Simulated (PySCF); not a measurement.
## Electronic structure of C4H9NO in real space

```
atom    x (Å)    y (Å)    z (Å)
   C  -1.2288   0.9027   0.1995
   C  -1.3742  -0.4761  -0.4301
   O  -0.2554  -0.7901  -1.2198
   C   0.9400  -0.7479  -0.4826
   C   1.1452   0.6235   0.1464
   N   0.0086   1.0458   0.9460
   H  -2.0868   1.1231   0.8549
   H  -1.2342   1.6592  -0.6053
   H  -1.5005  -1.2370   0.3717
   H  -2.2576  -0.5306  -1.0852
   H   0.9225  -1.5225   0.3158
   H   1.7568  -1.0013  -1.1763
   H   1.2903   1.3622  -0.6619
   H   2.0590   0.6359   0.7622
   H  -0.0385   0.4851   1.7959
```

Geometry: PBE0-D3(BJ)/def2-SVP.

The calculation used PBE0/pcSseg-1, SCF density, gas phase, non-relativistic (PySCF 2.14.0).

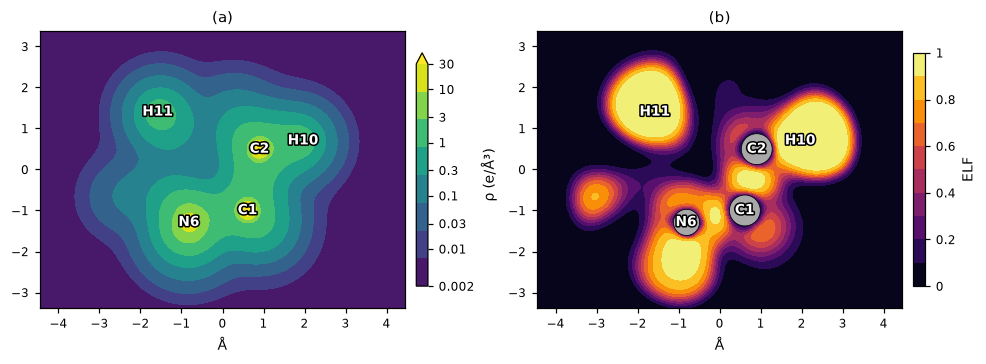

Figure 1. (a) total electron density; (b) electron localisation function on the plane of atoms C2, C1 and N6. Grey discs cover the atomic cores in the ELF map.

What does the map show?

The section cuts through C, N and H sites. C–N (1.45 Å): ρ at the midpoint is about 1.9 e/Å³; the ELF peaks at about 0.95 between the atoms (localised, covalent bonding). C–C (1.52 Å): ρ is about 1.7 e/Å³ halfway; the ELF peaks at about 0.95 between the atoms; a covalent bond. C–H (1.10 Å): ρ at the midpoint is about 2 e/Å³; the ELF climbs to about 1 towards the hydrogen, as it does in any bond to H; a covalent bond by its length. The ELF also peaks beside N6, away from the bonds: lone-pair regions.

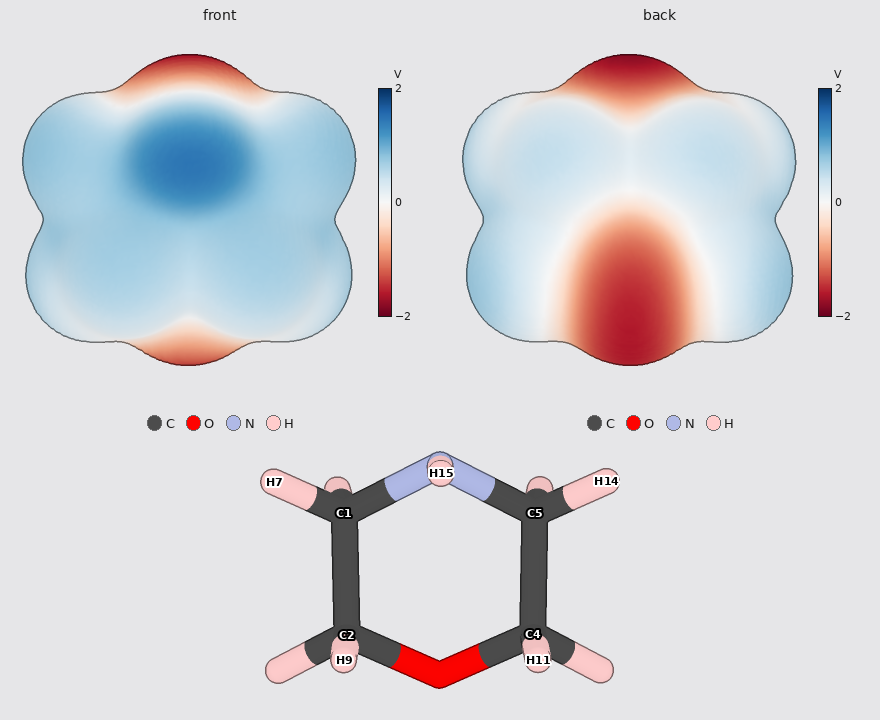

Figure 2. The molecular electrostatic potential painted on the density surface at 0.002 e/bohr³, seen from the front and from behind; the colour scale runs from red (negative) to blue (positive). The bare structure is drawn below in the same view.

Describe the electrostatic potential map.

The most negative region (about −1.7 V, or −39 kcal/mol for a unit charge) lies over N6, the most positive (about +1.4 V, or +32 kcal/mol for a unit charge) over H15. N6 is a likely acceptor of a hydrogen bond.

What dipole moment does the calculation give?

Its dipole moment is 1.26 D.

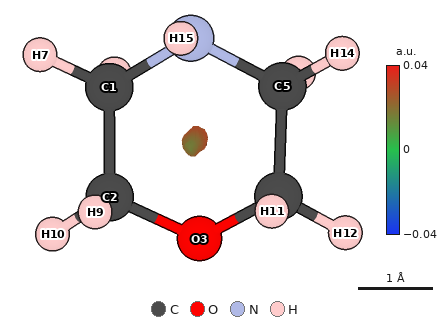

Figure 3. Non-covalent interaction (NCI) plot: the surface where the reduced density gradient is 0.5, for densities under 0.05 a.u., coloured by sign(λ₂)ρ; seen across its widest extent.

What holds or crowds the atoms apart from the covalent bonds?

Inside the ring or cage of C1, C2, O3, C4, C5 and N6: steric crowding (red).

Run time: the PBE0/pcSseg-1 NMR shielding run behind this (15 atoms in its input) took 11 s of wall time on one thread of AMD EPYC 9R45, with a peak memory of 0.78 GiB. The host was shared, so the time is rough.
